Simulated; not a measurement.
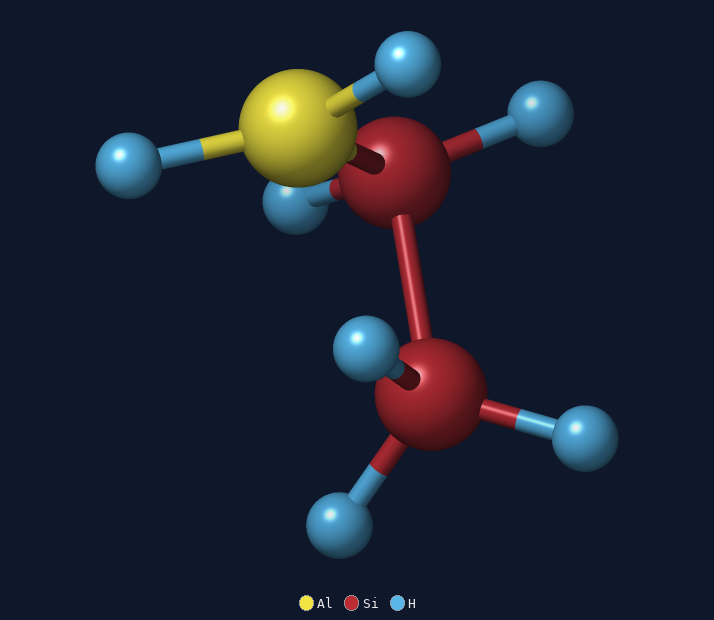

The geometry was computed by an optimisation with PBE0-D4/def2-TZVP. No frequency run is at hand to confirm it as a minimum. Method: RKS PBE0-D4/def2-TZVPP.

Predict the main results.

The species is AlH7Si2.
- HOMO energy (Kohn–Sham orbital): −6.97 eV
- LUMO energy (Kohn–Sham orbital): −1.00 eV
- HOMO–LUMO gap: 5.97 eV
- dispersion correction: −18.7 kJ/mol

Timing: the PBE0-D4/def2-TZVPP run behind this (10 atoms in its input) took 3.2 s of wall time on 2 threads of Arm Neoverse V2. The host was shared with other jobs. The program was a development build.
